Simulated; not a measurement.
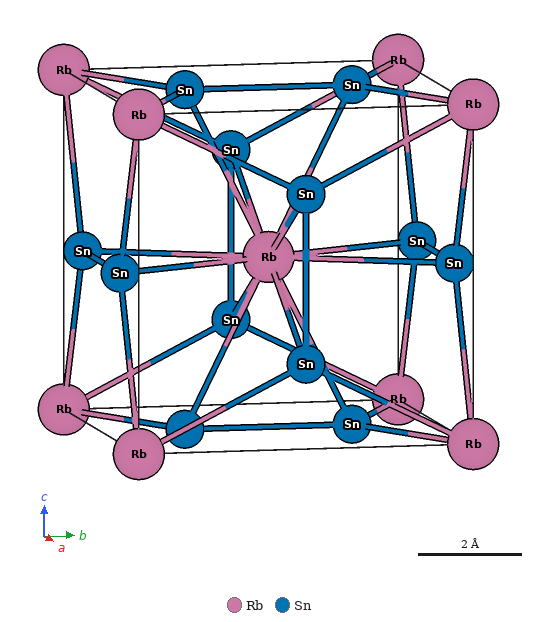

Fig. 1: The starting structure (ball-and-stick view of the cell of the calculation, seen slightly off an axis). Near neighbours in the crystal (not all of them lie inside the picture): Rb has 12 Sn at 3.74 Å; Sn has 4 Rb at 3.74 Å and 2 Sn at 3.35 Å.

# Geometry relaxation of RbSn₃ (part 1 of 2)

The run: geometry relaxation of RbSn₃ (Pm-3n, 8 atoms in the cell). Method and program: DFT, PBEsol, plane waves, PAW, no spin polarisation.

The structure was made by swapping elements on the sites of another compound; it need not be a known phase.

Input file:
```yaml
crystal:
  lattice:
    - [6.6908881123, 0.0, 0.0]
    - [0.0, 6.6908881123, 0.0]
    - [0.0, 0.0, 6.6908881123]
  atoms:
    - { symbol: Rb, position: [0.0, 0.0, 0.0] }
    - { symbol: Rb, position: [0.5, 0.5, 0.5] }
    - { symbol: Sn, position: [0.0, 0.5, 0.25] }
    - { symbol: Sn, position: [0.0, 0.5, 0.75] }
    - { symbol: Sn, position: [0.25, 0.0, 0.5] }
    - { symbol: Sn, position: [0.75, 0.0, 0.5] }
    - { symbol: Sn, position: [0.5, 0.75, 0.0] }
    - { symbol: Sn, position: [0.5, 0.25, 0.0] }
kpoints:
  mp_grid: { grid: [6, 6, 6] }
hamiltonian:
  xc: pbesol
scf:
  occupations: { method: gaussian, width: 0.1 }
output:
  forces: true
  eigenvalues: true
  stress: true
relax:
  adjacent_minimum: "off"
  f_tol: 0.01
  max_steps: 80
  cell: { stress_tol: 0.05 }
```

Run as:
```bash
dft run input.yaml --threads 1 --pin off --max-ram 2560MiB --backend cpu --events-out ev --progress --plain --runs-dir out
```

The program's output:
```
Engine: dft, aarch64-unknown-linux-gnu
Pseudopotentials: kind: paw
Pseudopotential: Rb, paw, valence charge 9, recommended cutoff 420 eV (normal), Rb.paw
Pseudopotential: Sn, paw, valence charge 14, recommended cutoff 420 eV (normal), Sn.paw
Functional definition: PBEsol
  exchange = pbesol_x
  correlation = pbesol_c
Crystal: 8 atoms, lattice volume = 299.538 Å³
Basis set: ecut = 420 eV, 5887 PW (Γ), exchange–correlation on 90×90×90 points (8 copies of the dense FFT grid, shifted against one another)
Bands: 62, of which v1, the nominal top of the filled ones, is band 51 counted from 1 (50 counted from 0)
Symmetry: 48 space group operations
Space group: Pm-3n (ITA 223), of the structure as read, at distance tolerance 6.7e-5 Å
k-points: 20 of 216
Non-local potential: Rb, projectors of the file, l = 0: 3, l = 1: 2, l = 2: 2
Non-local potential: Sn, projectors of the file, l = 0: 2, l = 1: 2, l = 2: 2, l = 3: 2
PAW form: soft (Blöchl's): semilocal exchange-correlation on the pseudo side does not see the compensation charge
PAW frozen core: Rb, regenerated for the run's functional, and the local potential with it (the file was generated under x = pbe(κ = 0.804, μ = 0.2195149727645171), c = pbe(β = 0.06672455060314922))
PAW frozen core: Sn, regenerated for the run's functional, and the local potential with it (the file was generated under x = pbe(κ = 0.804, μ = 0.2195149727645171), c = pbe(β = 0.06672455060314922))
PAW one-centre angular grid: Rb, 110 points (default); XC on 64 Gauss nodes
PAW one-centre angular grid: Sn, 590 points (default); XC on 64 Gauss nodes
Initial density: superposition of atomic densities (neutral atoms: chi_scale 0, normalization atom), corrected by the library's trained network
Initial wavefunctions: pseudopotential atomic-orbital guess
Functional: x = pbesol(κ = 0.804, μ = 0.12345679012345678), c = pbesol(β = 0.046)
SCF iter   1: F=—  HF=-42130.376448 eV  |F-HF|=—  |Δ(HF+E_count)|=         —  Δρ=2.60e-3  dr2=2.70e-2  ethr=1.77e-3  ⟨swp⟩=9.7  Hψ=5468  notcnv=0
preconditioner: auto → Kerker (q_TF=auto, 2.280 Å⁻¹)  [metal: Δε(μ)=0.037 eV  Ē_g=7.985 eV  σ=0.100 eV  W_gap=0.20  n_scr=56 (ndim 8)  ℏωp=13.2 eV  f_vac=0.000  D(μ)=5.76/eV (n_scr^D=26)]
SCF iter   2: F=—  HF=-42130.368286 eV  |F-HF|=—  |Δ(HF+E_count)|=   8.16e-3  Δρ=1.78e-3  dr2=1.33e-2  ethr=2.64e-5  ⟨swp⟩=2.0  Hψ=1610  notcnv=0
SCF iter   3: F=—  HF=-42130.365757 eV  |F-HF|=—  |Δ(HF+E_count)|=   2.53e-3  Δρ=8.88e-4  dr2=1.63e-3  ethr=1.30e-5  ⟨swp⟩=2.0  Hψ=2171  notcnv=0
SCF iter   4: F=—  HF=-42130.364967 eV  |F-HF|=—  |Δ(HF+E_count)|=   7.90e-4  Δρ=4.99e-4  dr2=6.04e-4  ethr=1.60e-6  ⟨swp⟩=2.5  Hψ=1891  notcnv=0
SCF iter   5: F=—  HF=-42130.364686 eV  |F-HF|=—  |Δ(HF+E_count)|=   2.81e-4  Δρ=1.61e-4  dr2=7.68e-5  ethr=5.92e-7  ⟨swp⟩=2.0  Hψ=2171  notcnv=0
SCF iter   6: F=—  HF=-42130.364614 eV  |F-HF|=—  |Δ(HF+E_count)|=   7.26e-5  Δρ=1.09e-4  dr2=2.91e-5  ethr=7.53e-8  ⟨swp⟩=2.0  Hψ=2150  notcnv=0
SCF iter   7: F=—  HF=-42130.364598 eV  |F-HF|=—  |Δ(HF+E_count)|=   1.59e-5  Δρ=4.47e-5  dr2=4.71e-6  ethr=2.86e-8  ⟨swp⟩=2.0  Hψ=2168  notcnv=0
SCF iter   8: F=—  HF=-42130.364595 eV  |F-HF|=—  |Δ(HF+E_count)|=   2.96e-6  Δρ=7.44e-6  dr2=1.61e-7  ethr=4.62e-9  ⟨swp⟩=2.0  Hψ=2172  notcnv=0
SCF iter   9: F=-42130.364595 eV  HF=-42130.364595 eV  |F-HF|=3.57e-10  |Δ(HF+E_count)|=   8.42e-8  Δρ=4.79e-7  dr2=7.68e-10  ethr=9.80e-11  ⟨swp⟩=11.7  Hψ=5258  notcnv=0
SCF 1 converged in 9 iterations: F = -42130.364595 eV  dr2 = 7.68e-10
  greatest PAW one-centre occupation: 0.992 electrons in one spin orbital (limit 2), on the Sn atom at site 3 (counted from 0), in its partial waves of l = 2
relax step   1: F+E_penalty+E_count = -42130.36459458 eV  Δ(F+E_penalty+E_count) = +0.000e0 eV  max|allowed force component| = 1.912e-17 eV/Å  Δτ_max = 0.0000 Å  P = -4.043 GPa  Ω = 299.538 Å³  (9 SCF iters, dr2 threshold 1.00e-7 eV, accepted)
Crystal: 8 atoms, lattice volume = 264.790 Å³
Basis set: ecut = 420 eV, 5185 PW (Γ), exchange–correlation on 90×90×90 points (8 copies of the dense FFT grid, shifted against one another)
Initial density: handed on by an earlier stage of this run
Initial wavefunctions: those handed on with the density
iter 1 solved again at ethr=1.55e-5 eV; its pass at ethr=3.10e-3 eV (dr2=1.58e-2 eV) is discarded
SCF iter   1: F=—  HF=-42131.068386 eV  |F-HF|=—  |Δ(HF+E_count)|=         —  Δρ=1.79e-3  dr2=1.66e-2  ethr=1.55e-5  ⟨swp⟩=2.2  Hψ=7401  notcnv=0
preconditioner: auto → Kerker (q_TF=auto, 2.327 Å⁻¹)  [metal: Δε(μ)=0.055 eV  Ē_g=17.520 eV  σ=0.100 eV  W_gap=0.30  n_scr=56 (ndim 8)  ℏωp=22.6 eV  f_vac=0.000  D(μ)=5.82/eV (n_scr^D=32)]
SCF iter   2: F=—  HF=-42131.064398 eV  |F-HF|=—  |Δ(HF+E_count)|=   3.99e-3  Δρ=1.19e-3  dr2=7.54e-3  ethr=1.55e-5  ⟨swp⟩=1.9  Hψ=2166  notcnv=0
SCF iter   3: F=—  HF=-42131.061662 eV  |F-HF|=—  |Δ(HF+E_count)|=   2.74e-3  Δρ=3.11e-4  dr2=8.29e-4  ethr=7.39e-6  ⟨swp⟩=2.0  Hψ=1495  notcnv=0
SCF iter   4: F=—  HF=-42131.061346 eV  |F-HF|=—  |Δ(HF+E_count)|=   3.16e-4  Δρ=1.28e-4  dr2=8.47e-5  ethr=8.13e-7  ⟨swp⟩=2.9  Hψ=2317  notcnv=0
SCF iter   5: F=—  HF=-42131.061279 eV  |F-HF|=—  |Δ(HF+E_count)|=   6.70e-5  Δρ=3.09e-5  dr2=6.15e-6  ethr=8.30e-8  ⟨swp⟩=2.0  Hψ=1586  notcnv=0
SCF iter   6: F=-42131.061278 eV  HF=-42131.061278 eV  |F-HF|=2.27e-8  |Δ(HF+E_count)|=   1.48e-6  Δρ=7.22e-6  dr2=2.11e-7  ethr=7.84e-10  ⟨swp⟩=7.0  Hψ=6167  notcnv=0
SCF 2 converged in 6 iterations: F = -42131.061278 eV  dr2 = 2.11e-7
  greatest PAW one-centre occupation: 0.992 electrons in one spin orbital (limit 2), on the Sn atom at site 5 (counted from 0), in its partial waves of l = 2
relax step   2: F+E_penalty+E_count = -42131.06127776 eV  Δ(F+E_penalty+E_count) = -6.967e-1 eV  max|allowed force component| = 2.185e-17 eV/Å  Δτ_max = 0.0000 Å  P = -2.105 GPa  Ω = 264.790 Å³  energy of the carried Pulay correction = +3.204e-3 eV  (6 SCF iters, dr2 threshold 8.00e-7 eV, accepted)
Crystal: 8 atoms, lattice volume = 235.252 Å³
Basis set: ecut = 420 eV, 4625 PW (Γ), exchange–correlation on 90×90×90 points (8 copies of the dense FFT grid, shifted against one another)
iter 1 solved again at ethr=1.17e-5 eV; its pass at ethr=3.10e-3 eV (dr2=1.19e-2 eV) is discarded
SCF iter   1: F=—  HF=-42131.173329 eV  |F-HF|=—  |Δ(HF+E_count)|=         —  Δρ=1.94e-3  dr2=1.30e-2  ethr=1.17e-5  ⟨swp⟩=2.2  Hψ=7383  notcnv=0
preconditioner: auto → Kerker (q_TF=auto, 2.374 Å⁻¹)  [metal: Δε(μ)=0.038 eV  Ē_g=17.760 eV  σ=0.100 eV  W_gap=0.21  n_scr=56 (ndim 8)  ℏωp=24.0 eV  f_vac=0.000  D(μ)=4.29/eV (n_scr^D=26)]
SCF iter   2: F=—  HF=-42131.170165 eV  |F-HF|=—  |Δ(HF+E_count)|=   3.16e-3  Δρ=1.25e-3  dr2=5.38e-3  ethr=1.17e-5  ⟨swp⟩=2.0  Hψ=2215  notcnv=0
SCF iter   3: F=—  HF=-42131.168300 eV  |F-HF|=—  |Δ(HF+E_count)|=   1.87e-3  Δρ=2.82e-4  dr2=4.79e-4  ethr=5.28e-6  ⟨swp⟩=2.0  Hψ=1493  notcnv=0
SCF iter   4: F=—  HF=-42131.168077 eV  |F-HF|=—  |Δ(HF+E_count)|=   2.23e-4  Δρ=9.80e-5  dr2=4.40e-5  ethr=4.70e-7  ⟨swp⟩=3.0  Hψ=2371  notcnv=0
SCF iter   5: F=—  HF=-42131.168064 eV  |F-HF|=—  |Δ(HF+E_count)|=   1.25e-5  Δρ=2.38e-5  dr2=3.10e-6  ethr=4.31e-8  ⟨swp⟩=2.0  Hψ=1544  notcnv=0
SCF iter   6: F=-42131.168063 eV  HF=-42131.168063 eV  |F-HF|=1.75e-8  |Δ(HF+E_count)|=   9.19e-7  Δρ=5.56e-6  dr2=9.94e-8  ethr=7.84e-10  ⟨swp⟩=8.9  Hψ=6017  notcnv=0
SCF 3 converged in 6 iterations: F = -42131.168063 eV  dr2 = 9.94e-8
relax step   3: F+E_penalty+E_count = -42131.16806331 eV  Δ(F+E_penalty+E_count) = -1.068e-1 eV  max|allowed force component| = 7.452e-17 eV/Å  Δτ_max = 0.0000 Å  P = +1.403 GPa  Ω = 235.252 Å³  energy of the carried Pulay correction = +6.536e-3 eV  (6 SCF iters, dr2 threshold 8.00e-7 eV, accepted)
Crystal: 8 atoms, lattice volume = 244.532 Å³
Basis set: ecut = 420 eV, 4801 PW (Γ), exchange–correlation on 90×90×90 points (8 copies of the dense FFT grid, shifted against one another)
iter 1 solved again at ethr=1.11e-6 eV; its pass at ethr=3.10e-3 eV (dr2=1.14e-3 eV) is discarded
SCF iter   1: F=—  HF=-42131.207273 eV  |F-HF|=—  |Δ(HF+E_count)|=         —  Δρ=6.55e-4  dr2=1.46e-3  ethr=1.11e-6  ⟨swp⟩=2.6  Hψ=7330  notcnv=0
preconditioner: auto → Kerker (q_TF=auto, 2.358 Å⁻¹)  [metal: Δε(μ)=0.082 eV  Ē_g=17.734 eV  σ=0.100 eV  W_gap=0.39  n_scr=56 (ndim 8)  ℏωp=23.5 eV  f_vac=0.000  D(μ)=4.72/eV (n_scr^D=26)]
SCF iter   2: F=—  HF=-42131.206925 eV  |F-HF|=—  |Δ(HF+E_count)|=   3.48e-4  Δρ=4.22e-4  dr2=5.95e-4  ethr=1.11e-6  ⟨swp⟩=2.2  Hψ=2233  notcnv=0
SCF iter   3: F=—  HF=-42131.206678 eV  |F-HF|=—  |Δ(HF+E_count)|=   2.47e-4  Δρ=8.79e-5  dr2=4.47e-5  ethr=5.83e-7  ⟨swp⟩=2.0  Hψ=1493  notcnv=0
SCF iter   4: F=—  HF=-42131.206662 eV  |F-HF|=—  |Δ(HF+E_count)|=   1.58e-5  Δρ=2.93e-5  dr2=4.32e-6  ethr=4.39e-8  ⟨swp⟩=3.0  Hψ=2355  notcnv=0
SCF iter   5: F=-42131.206661 eV  HF=-42131.206661 eV  |F-HF|=2.10e-7  |Δ(HF+E_count)|=   1.20e-6  Δρ=7.59e-6  dr2=3.73e-7  ethr=7.84e-10  ⟨swp⟩=8.2  Hψ=5837  notcnv=0
SCF 4 converged in 5 iterations: F = -42131.206661 eV  dr2 = 3.73e-7
relax step   4: F+E_penalty+E_count = -42131.20666073 eV  Δ(F+E_penalty+E_count) = -3.860e-2 eV  max|allowed force component| = 4.604e-17 eV/Å  Δτ_max = 0.0000 Å  P = +0.019 GPa  Ω = 244.532 Å³  energy of the carried Pulay correction = +5.417e-3 eV  (5 SCF iters, dr2 threshold 8.00e-7 eV, accepted)
Initial wavefunctions: pseudopotential atomic-orbital guess (no wavefunctions were taken with the density)
iter 1 solved again at ethr=3.90e-7 eV; its pass at ethr=3.10e-3 eV (dr2=3.98e-4 eV) is discarded
SCF iter   1: F=—  HF=-42131.202872 eV  |F-HF|=—  |Δ(HF+E_count)|=         —  Δρ=1.32e-4  dr2=6.43e-6  ethr=3.90e-7  ⟨swp⟩=4.3  Hψ=9259  notcnv=0
preconditioner: auto → Kerker (q_TF=auto, 2.358 Å⁻¹)  [metal: Δε(μ)=0.083 eV  Ē_g=17.718 eV  σ=0.100 eV  W_gap=0.40  n_scr=56 (ndim 8)  ℏωp=23.5 eV  f_vac=0.000  D(μ)=4.70/eV (n_scr^D=26)]
SCF iter   2: F=—  HF=-42131.202829 eV  |F-HF|=—  |Δ(HF+E_count)|=   4.31e-5  Δρ=6.69e-5  dr2=1.74e-6  ethr=6.31e-9  ⟨swp⟩=2.1  Hψ=2231  notcnv=0
SCF iter   3: F=—  HF=-42131.202832 eV  |F-HF|=—  |Δ(HF+E_count)|=   2.92e-6  Δρ=1.41e-5  dr2=1.94e-7  ethr=1.70e-9  ⟨swp⟩=3.0  Hψ=2210  notcnv=0
SCF iter   4: F=—  HF=-42131.202832 eV  |F-HF|=—  |Δ(HF+E_count)|=   7.00e-8  Δρ=1.76e-6  dr2=1.60e-8  ethr=1.90e-10  ⟨swp⟩=2.0  Hψ=1495  notcnv=0
SCF iter   5: F=—  HF=-42131.202832 eV  |F-HF|=—  |Δ(HF+E_count)|=   3.99e-9  Δρ=6.05e-7  dr2=1.98e-9  ethr=1.57e-11  ⟨swp⟩=2.0  Hψ=1615  notcnv=0
SCF iter   6: F=-42131.202832 eV  HF=-42131.202832 eV  |F-HF|=1.46e-11  |Δ(HF+E_count)|=  7.93e-10  Δρ=1.04e-7  dr2=4.97e-11  ethr=1.00e-12  ⟨swp⟩=7.3  Hψ=5901  notcnv=0
SCF 5 converged in 6 iterations: F = -42131.202832 eV  dr2 = 4.97e-11
relax step   5: F+E_penalty+E_count = -42131.20283203 eV  Δ(F+E_penalty+E_count) = +3.829e-3 eV  max|allowed force component| = 4.257e-17 eV/Å  Δτ_max = 0.0000 Å  P = +0.007 GPa  Ω = 244.532 Å³  stress off target by 6.80e-3 GPa  SCF on the basis re-selected at this cell (its energy is not comparable with the rows above)  (6 SCF iters)
```

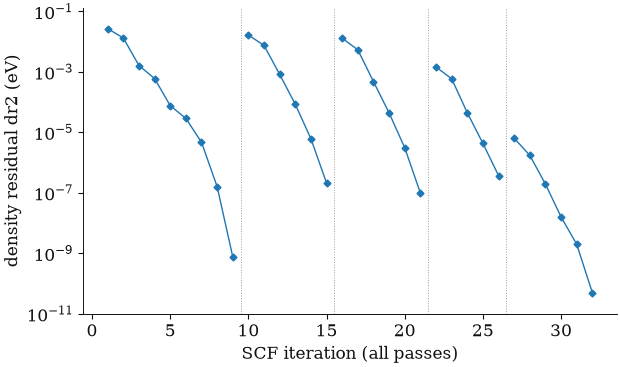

Fig. 2: Convergence of the self-consistent field: density residual dr2 against the SCF iteration. The dotted lines part the SCF passes of the relaxation: geometry steps, rejected trials and re-solves on a re-selected basis. The 5 passes take 5 to 9 iterations each, 32 in all.

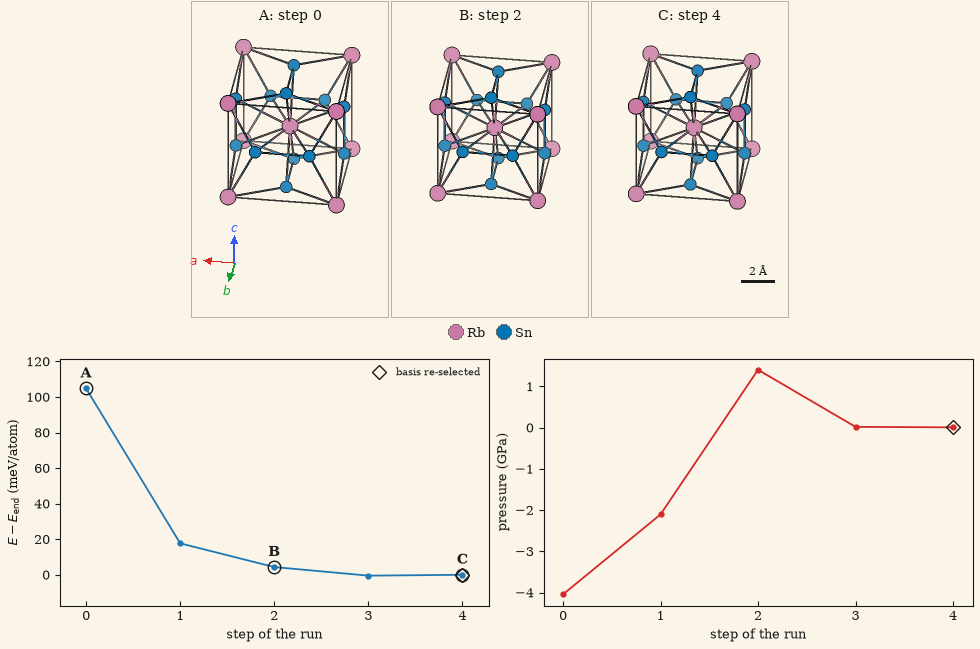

Fig. 3: Frames of the relaxation (ball-and-stick view of the cell of the calculation, seen at an oblique angle) above the curves, on which the letters mark them (the first geometry is step 0 here and step 1 in the log).

Run time: the run behind this (8 atoms in its input) needed 2.2 min on one thread of Arm Neoverse V1, with a peak memory of 0.63 GiB. The host was shared with other jobs. The program was a development build.
